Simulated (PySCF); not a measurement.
## Single-point calculation of BCl

- system: BCl
- method: RKS-based PBE, B def2-SVP, Cl def2-SVP; non-relativistic Hamiltonian; density fitting (PySCF 2.14.0)

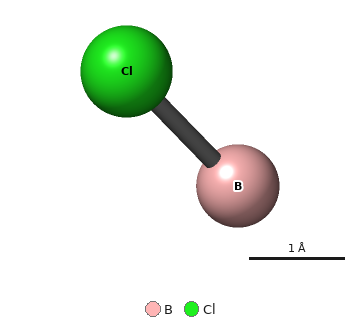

Figure 1. The structure as given in the input (ball-and-stick view, seen at an oblique angle). Bond lengths as drawn: B–Cl 1.93 Å.

**Input file**
```python
from pyscf import gto, scf, dft
mol = gto.M(atom='''
B      0.000000     0.000000     0.000000
Cl     0.000000     0.000000     1.932000''',
    basis={'B': 'def2-SVP', 'Cl': 'def2-SVP'},
    charge=0, spin=0)
mf = dft.RKS(mol, xc='PBE')
mf.grids.atom_grid = (50, 194)
aux = {'B': 'def2-universal-JKFIT', 'Cl': 'def2-universal-JKFIT'}
mf = mf.density_fit(auxbasis=aux)
mf.conv_tol = 1e-08
mf.diis_space = 10
mf.max_cycle = 60
mf.init_guess = 'minao'
mf.verbose = 4
mf.kernel()
```

The script is an equivalent of the set-up of the self-consistent field. The run itself was carried out by a driver, which started from the orbitals of the step before it where there was one and computed the further properties.

Command:
```bash
OMP_NUM_THREADS=2 python axn.py task.json out
```

**Output**
```
init E= -484.522103220909
  HOMO = -0.243984242718112  LUMO = -0.102848583430666  gap/eV = 3.84050
cycle= 1 E= -484.548578099085  delta_E= -0.0265  |g|= 0.256  |ddm|= 1.27
  HOMO = -0.271347054917411  LUMO = -0.150653340534936  gap/eV = 3.28424
cycle= 2 E= -484.218459177409  delta_E= 0.33  |g|= 1.07  |ddm|= 1.23
  HOMO = -0.246578621382183  LUMO = -0.123786910526349  gap/eV = 3.34133
cycle= 3 E= -484.573073237309  delta_E= -0.355  |g|= 0.0409  |ddm|= 0.932
  HOMO = -0.250987192076105  LUMO = -0.123919051925368  gap/eV = 3.45770
cycle= 4 E= -484.573462364411  delta_E= -0.000389  |g|= 0.0174  |ddm|= 0.0737
  HOMO = -0.249218911480234  LUMO = -0.122804480616382  gap/eV = 3.43991
cycle= 5 E= -484.573592868503  delta_E= -0.000131  |g|= 0.00253  |ddm|= 0.0271
  HOMO = -0.248855189036213  LUMO = -0.122375651994838  gap/eV = 3.44168
cycle= 6 E= -484.573595276857  delta_E= -2.41e-06  |g|= 0.00041  |ddm|= 0.00355
  HOMO = -0.248940875503863  LUMO = -0.122431647965616  gap/eV = 3.44249
cycle= 7 E= -484.573595341605  delta_E= -6.47e-08  |g|= 3.83e-05  |ddm|= 0.000692
  HOMO = -0.248943785754321  LUMO = -0.122435133712036  gap/eV = 3.44248
cycle= 8 E= -484.573595342051  delta_E= -4.45e-10  |g|= 2.95e-06  |ddm|= 5.6e-05
  HOMO = -0.248942673276779  LUMO = -0.12243391185251  gap/eV = 3.44248
Extra cycle  E= -484.573595342046  delta_E= 4.49e-12  |g|= 4.85e-06  |ddm|= 1.16e-05
converged SCF energy = -484.573595342046
```

**Key numbers**

| quantity | value |
| --- | --- |
| outcome | converged |
| SCF energy | −484.573595 hartree |
| hardware | 2 threads of Arm Neoverse V2, 24 GiB of memory available, shared host |
| peak memory | 0.23 GiB |

Run time: the PySCF run behind this (2 atoms in its input) took 0.5 s on 2 threads of Arm Neoverse V2. The machine was shared with other jobs, which can slow a run.
